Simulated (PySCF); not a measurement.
# C$_{7}$H$_{5}$FO$_{2}$: NMR shielding calculation

C$_{7}$H$_{5}$FO$_{2}$, SMILES C=Cc1ccoc1C(=O)F, computed with common gauge origin B3LYP/pcSseg-1 NMR shielding, non-relativistic, gas phase (PySCF 2.14.0).

Some settings of this run were made unusual or wrong on purpose. The geometry comes from this level: GFN2-xTB. Figures and captions count atoms from 1; the log counts them from 0 in places.

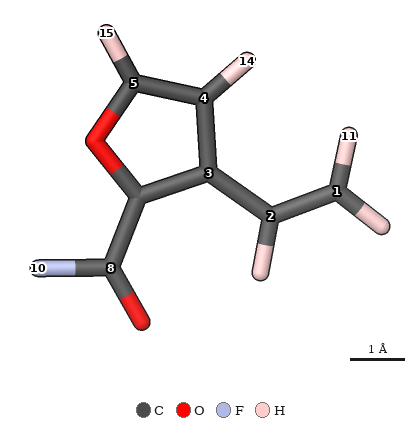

Figure 1. The structure as given in the input (stick view, seen at a tilt; atoms are numbered from 1 in the order of the input).

The input:
```
{"job": {"kind": "nmr", "xc": "B3LYP", "basis": "pcSseg-1", "pop": false, "gauge": [2, 0, 0], "scf": {"max_cycle": 66}}, "charge": 0, "multiplicity": 1}
C      2.490133    -0.435000     0.463732
C      1.236312    -0.808175     0.227207
C      0.140938     0.110449     0.025666
C      0.149973     1.528528     0.034296
C     -1.133947     1.921600    -0.205016
O     -1.942366     0.877676    -0.361917
C     -1.185943    -0.238017    -0.225221
C     -1.789001    -1.539400    -0.344977
O     -1.285779    -2.612934    -0.256325
F     -3.128634    -1.446367    -0.595313
H      2.782594     0.599746     0.523104
H      3.270696    -1.161220     0.606960
H      0.971619    -1.854312     0.173000
H      0.992060     2.167842     0.195666
H     -1.573068     2.897576    -0.282774
```

The first line tells a small driver script what to run in PySCF; the rest is the geometry in Å.

Launch command:
```bash
OMP_NUM_THREADS=1 python <driver script> task.json out
```

Log:
```
final grid: 139336 points
cycle   1  E = -519.7655787473  dE =  2.039e+00  |g| = 1.055e+00  |ddm| = 4.009e+00
cycle   2  E = -519.0961751331  dE =  6.694e-01  |g| = 2.151e+00  |ddm| = 2.630e+00
cycle   3  E = -519.9475275342  dE = -8.514e-01  |g| = 3.569e-01  |ddm| = 2.059e+00
cycle   4  E = -519.9686882523  dE = -2.116e-02  |g| = 1.278e-01  |ddm| = 3.627e-01
cycle   5  E = -519.9709544416  dE = -2.266e-03  |g| = 3.484e-02  |ddm| = 9.586e-02
cycle   6  E = -519.9711926169  dE = -2.382e-04  |g| = 1.376e-02  |ddm| = 3.982e-02
cycle   7  E = -519.9712328028  dE = -4.019e-05  |g| = 4.653e-03  |ddm| = 1.459e-02
cycle   8  E = -519.9712374007  dE = -4.598e-06  |g| = 1.056e-03  |ddm| = 3.739e-03
cycle   9  E = -519.9712375962  dE = -1.956e-07  |g| = 4.607e-04  |ddm| = 1.078e-03
cycle  10  E = -519.9712376369  dE = -4.068e-08  |g| = 1.720e-04  |ddm| = 5.714e-04
cycle  11  E = -519.9712376438  dE = -6.956e-09  |g| = 6.172e-05  |ddm| = 2.049e-04
cycle  12  E = -519.9712376446  dE = -7.717e-10  |g| = 2.275e-05  |ddm| = 5.967e-05
converged SCF energy = -519.9712376446

GIAO shielding tensors (ppm)
atom      isotropic    diamagn.    paramagn.     s11        s22        s33       span
  0 C       84.244     428.887    -344.643    -16.578     68.440    200.870    217.448
  1 C       90.410     500.216    -409.806    -18.449     68.707    220.972    239.422
  2 C       99.256     606.118    -506.862     15.680     53.954    228.133    212.454
  3 C      112.469     515.561    -403.092      7.727    113.901    215.780    208.052
  4 C       32.473     337.071    -304.598    -83.324     62.208    118.535    201.858
  5 O       -0.398     380.082    -380.481   -149.853     -2.330    150.989    300.842
  6 C      100.097     556.746    -456.649     29.216     93.667    177.409    148.193
  7 C       83.156     502.379    -419.223    -34.198    137.058    146.607    180.805
  8 O      -50.579     474.120    -524.699   -313.895    -64.364    226.522    540.417
  9 F      100.288     296.774    -196.486   -149.809    122.072    328.601    478.410
 10 H       50.089     152.037    -101.948     42.862     50.940     56.466     13.604
 11 H       36.009      69.510     -33.501     25.207     37.039     45.781     20.574
 12 H       51.584     143.211     -91.627     23.591     54.701     76.458     52.867
 13 H       53.637     171.228    -117.591     17.464     58.942     84.505     67.041
 14 H       -2.308    -140.803     138.495    -49.600    -12.533     55.209    104.809
```

Outcome:

```json
{"quantity": "outcome", "value": "converged"}
{"quantity": "total energy", "value": "−519.971238 hartree"}
{"quantity": "HOMO", "value": "−7.07 eV"}
{"quantity": "LUMO", "value": "−2.37 eV"}
{"quantity": "dipole moment", "value": "4.65 D"}
{"quantity": "isotropic shielding, C", "value": "32.5 to 112.5 ppm"}
{"quantity": "isotropic shielding, O", "value": "−50.6 to −0.4 ppm"}
{"quantity": "isotropic shielding, F", "value": "100.3 ppm"}
{"quantity": "isotropic shielding, H", "value": "−2.3 to 53.6 ppm"}
{"quantity": "hardware", "value": "1 CPU thread, shared host"}
{"quantity": "wall time", "value": "21 s"}
{"quantity": "peak memory", "value": "0.93 GiB"}
```

Diagnosis:

Some settings of this run were drawn to be unusual or wrong; see gauge = [2, 0, 0]. It converged; results that depend on the unusual settings are not reference values.

Hardware: one thread of Arm Neoverse V1. The machine was shared with other jobs.
